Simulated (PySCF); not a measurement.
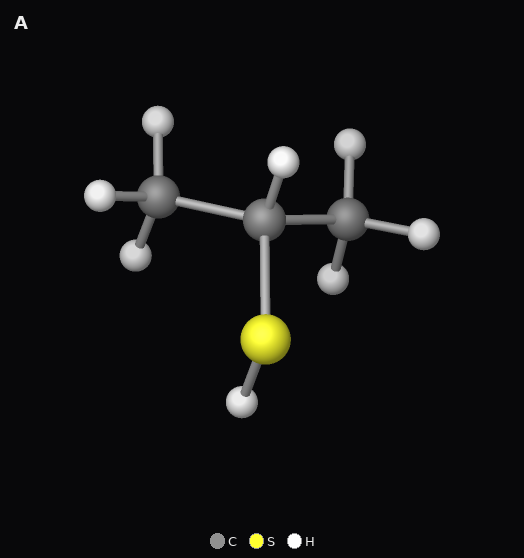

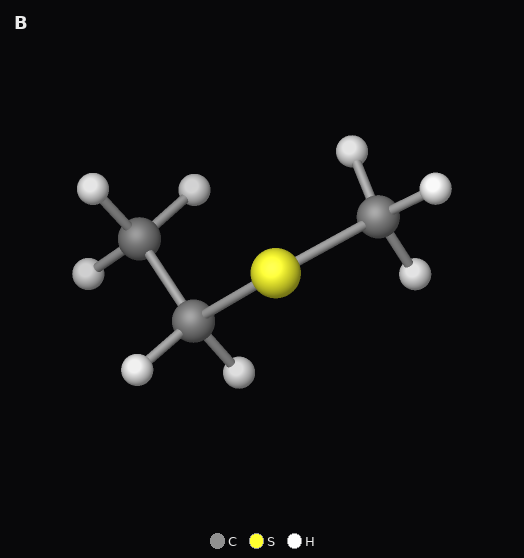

2 stationary structures of one formula. Geometries: PBE0-D3(BJ)/def2-SVP. Electronic energies: PBE0-D3(BJ)/def2-SVP (PySCF 2.14.0), without zero-point energy. No frequency run is at hand to confirm each as a minimum. Each is one conformer, not always the lowest.

Which structure is the most stable?

Answer. A is lowest; B lies 4.2 kcal/mol above it. A is `CC(C)S`, B is `CCSC`.

Timing: of two timed runs behind this (PBE0-D3(BJ)/def2-SVP geometry optimisation; inputs of 12 atoms), the shorter needed 12 s of wall time and the longer 20 s, on one thread (processor not recorded).
